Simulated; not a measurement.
# Two runs on CH6FSSi

System: CH6FSSi, charge −1.
Method of run A: RHF/STO-3G.

The geometry comes from this level: PBE0-D4/def2-TZVPD. Text and figures count atoms from 1; the logs count them from 0 in places.

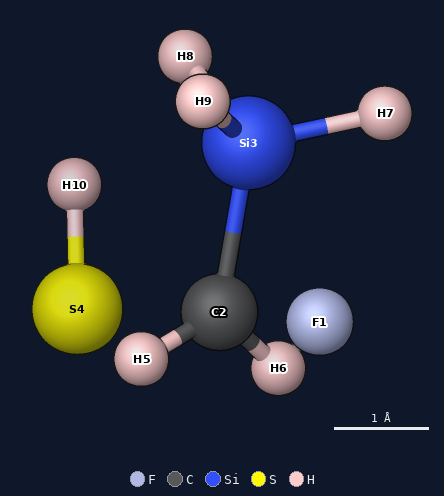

Figure 1. The structure (ball-and-stick view, seen at a tilt; atoms are numbered from 1 in the order of the input). Bond lengths as drawn: C–H 1.08 Å, C–Si 1.85 Å, H–S 1.34 Å and H–Si 1.49 to 1.50 Å.

### Input file, run A
```yaml
crystal:
  periodic: [false, false, false]
  atoms:
    - {symbol: F, position_ang: [-0.571087, -1.423982, -1.580129]}
    - {symbol: C, position_ang: [-0.757031, -0.532267, -0.048464]}
    - {symbol: Si, position_ang: [0.863940, 0.168573, -0.593473]}
    - {symbol: S, position_ang: [-1.114967, 0.672778, 2.126022]}
    - {symbol: H, position_ang: [-0.812131, -1.410267, 0.572002]}
    - {symbol: H, position_ang: [-1.691708, -0.069509, -0.315665]}
    - {symbol: H, position_ang: [0.723326, 0.883622, -1.893475]}
    - {symbol: H, position_ang: [1.478825, 1.177973, 0.328132]}
    - {symbol: H, position_ang: [1.892362, -0.902891, -0.716312]}
    - {symbol: H, position_ang: [-0.011628, 1.435970, 2.121463]}
basis:
  gaussian: {orbitals: STO-3G}
total_charge: -1
hamiltonian: {xc: hf}
```

Command:
```bash
dft run in.yaml --threads 8 --pin off --events-out ev --progress --plain --max-ram 19148MiB
```

Hardware: 8 threads of Intel Xeon, 31 GiB of memory available, shared host.

### Output (run A)
```
Functional definition: HF
  exchange = exact_x
  correlation = 0
418 factors; integrals over basis functions are off by at most 2.9e-5 eV
mean field evaluation 1: about -22237.4652 eV, gradient 2.9e1 eV
mean field evaluation 2: about -22237.6272 eV, gradient 2.9e1 eV
mean field evaluation 4: about -22241.6743 eV, gradient 1.7e0 eV
mean field evaluation 8: about -22241.6888 eV, gradient 5.9e-2 eV
mean field -22241.68884259 eV, -817.3669890071 hartree, gradient 1.1e-5 eV, S^2 0.000000; 0 other end points of the search recorded, 0 dependent functions left out
reference -22241.68884259 eV, -817.3669890071 hartree; 26, 26 occupied and 8, 8 virtual orbitals, 418 factors
Total energy: -22241.68884259 eV, -817.3669890071 hartree
```

The input of run B differs as follows (lines with − go, lines with + come):
```diff
-    - {symbol: F, position_ang: [-0.571087, -1.423982, -1.580129]}
-    - {symbol: C, position_ang: [-0.757031, -0.532267, -0.048464]}
-    - {symbol: Si, position_ang: [0.863940, 0.168573, -0.593473]}
-    - {symbol: S, position_ang: [-1.114967, 0.672778, 2.126022]}
-    - {symbol: H, position_ang: [-0.812131, -1.410267, 0.572002]}
-    - {symbol: H, position_ang: [-1.691708, -0.069509, -0.315665]}
-    - {symbol: H, position_ang: [0.723326, 0.883622, -1.893475]}
-    - {symbol: H, position_ang: [1.478825, 1.177973, 0.328132]}
-    - {symbol: H, position_ang: [1.892362, -0.902891, -0.716312]}
-    - {symbol: H, position_ang: [-0.011628, 1.435970, 2.121463]}
+    - {symbol: F, position_ang: [-0.031004, -1.212976, -1.788923]}
+    - {symbol: C, position_ang: [-0.904910, -0.314284, 0.421019]}
+    - {symbol: Si, position_ang: [0.654798, -0.041104, -0.707737]}
+    - {symbol: S, position_ang: [-0.984377, 0.646453, 1.942018]}
+    - {symbol: H, position_ang: [-0.937836, -1.380165, 0.659871]}
+    - {symbol: H, position_ang: [-1.781135, -0.096895, -0.194802]}
+    - {symbol: H, position_ang: [0.649610, 0.993622, -1.810962]}
+    - {symbol: H, position_ang: [1.238385, 1.031736, 0.325539]}
+    - {symbol: H, position_ang: [1.892431, -0.896300, -0.550671]}
+    - {symbol: H, position_ang: [0.203937, 1.269912, 1.704749]}
```

How does run B compare with run A?

With the same method and basis, run B lies 80.8 kcal/mol lower.

### Output (run B)
```
Functional definition: HF
  exchange = exact_x
  correlation = 0
419 factors; integrals over basis functions are off by at most 4.4e-5 eV
mean field evaluation 1: about -22242.9786 eV, gradient 2.2e1 eV
mean field evaluation 2: about -22243.1368 eV, gradient 2.2e1 eV
mean field evaluation 4: about -22245.1833 eV, gradient 1.4e0 eV
mean field evaluation 8: about -22245.1945 eV, gradient 2.1e-5 eV
mean field -22245.19445768 eV, -817.4958179852 hartree, gradient 7.1e-5 eV, S^2 0.000000; 0 other end points of the search recorded, 0 dependent functions left out
reference -22245.19445768 eV, -817.4958179852 hartree; 26, 26 occupied and 8, 8 virtual orbitals, 419 factors
Total energy: -22245.19445768 eV, -817.4958179852 hartree
```

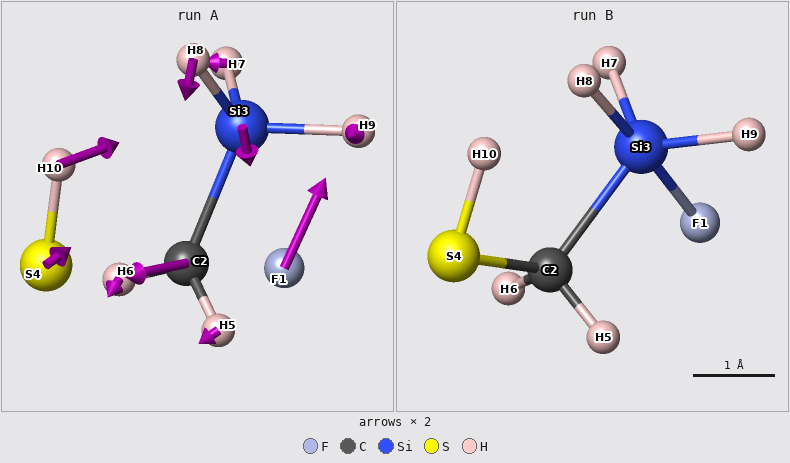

Figure 2. The two input geometries at one scale (ball-and-stick view, seen at a tilt). The pink arrows on the first give the shifts of the atoms after the best rigid fit, magnified 2 times. The largest move after the best rigid fit is that of F1, 0.62 Å. Largest moves by element: F 0.62 Å, C 0.54 Å, H 0.49 Å, Si 0.31 Å, S 0.23 Å. Among the contacts that change: C2–S4 2.512 → 1.801 Å, F1–Si3 2.360 → 1.736 Å, Si3–H8 1.499 → 1.600 Å, C2–Si3 1.848 → 1.945 Å.

### The two runs side by side

| quantity | run A | run B |
| --- | --- | --- |
| outcome | converged | converged |
| total energy (hartree) | −817.366989 | −817.495818 |
| basis functions | 34 | 34 |

Timing: two timed runs behind this (inputs of 10 atoms) took 0.1 s of wall time each, on 8 threads of Intel Xeon 6975P-C. The machines were shared, so the times are rough. The program was a development build.
